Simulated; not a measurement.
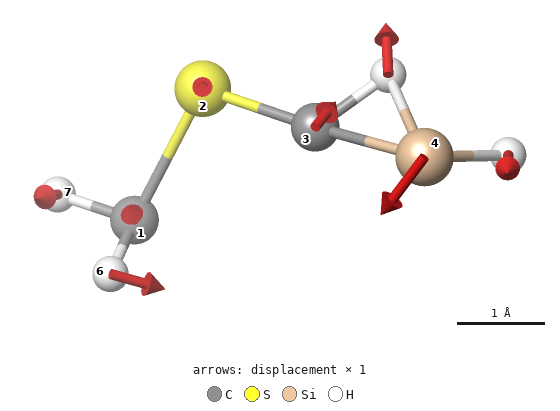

This is a relaxation of C$_{2}$H$_{4}$SSi. The starting structure is drawn; red arrows show the displacements, at their true length. The two geometries are superimposed by the best rigid fit.

The picture is a ball-and-stick view, seen at a tilt.



Method: RKS PBE-D4/def2-SVP.

The input:
```yaml
crystal:
  periodic: [false, false, false]
  atoms:
    - {symbol: C, position_ang: [0.043600, 1.434719, -0.421762]}
    - {symbol: S, position_ang: [0.828004, 0.356169, 0.816614]}
    - {symbol: C, position_ang: [0.085085, -1.058421, 0.742091]}
    - {symbol: Si, position_ang: [-0.779173, -2.523078, 0.941159]}
    - {symbol: H, position_ang: [0.751419, -1.881494, 0.788455]}
    - {symbol: H, position_ang: [-1.012193, 1.545651, -0.180629]}
    - {symbol: H, position_ang: [0.546233, 2.402208, -0.377712]}
    - {symbol: H, position_ang: [0.124395, -3.149992, -0.110478]}
basis:
  gaussian: {orbitals: def2-SVP}
hamiltonian: {xc: pbe, dispersion: d4}
relax: {f_tol: 0.03, max_steps: 250}
```

Command:
```bash
dft run in.yaml --threads 2 --pin off --events-out ev --progress --plain --max-ram 4352MiB
```

Question: Describe the change and its energy.

Answer: After 13 accepted moves (14 points after the start) the energy has fallen by 2.326 eV. Largest force component: 3.3 eV/Å at the start, 0.013 eV/Å at the end. The line search rejected the trial step at point 13 of the run, counted from 0. The atom that moves furthest after the best rigid fit is Si4 (0.91 Å). Largest moves by element: Si 0.91 Å, H 0.88 Å, C 0.57 Å, S 0.27 Å. Near-neighbour distances that change, for instance: Si4–H5 1.667 → 2.644 Å, C1–S2 1.820 → 1.647 Å, C3–Si4 1.712 → 1.849 Å, S2–C3 1.600 → 1.695 Å. Among the angles between lasting bonds that change: Si4–C3–H5 69.4° → 125.1°, S2–C3–Si4 170.2° → 126.1°, S2–C1–H6 109.1° → 122.4°. The run took 28 s on 2 threads of Arm Neoverse V1, on a shared host.
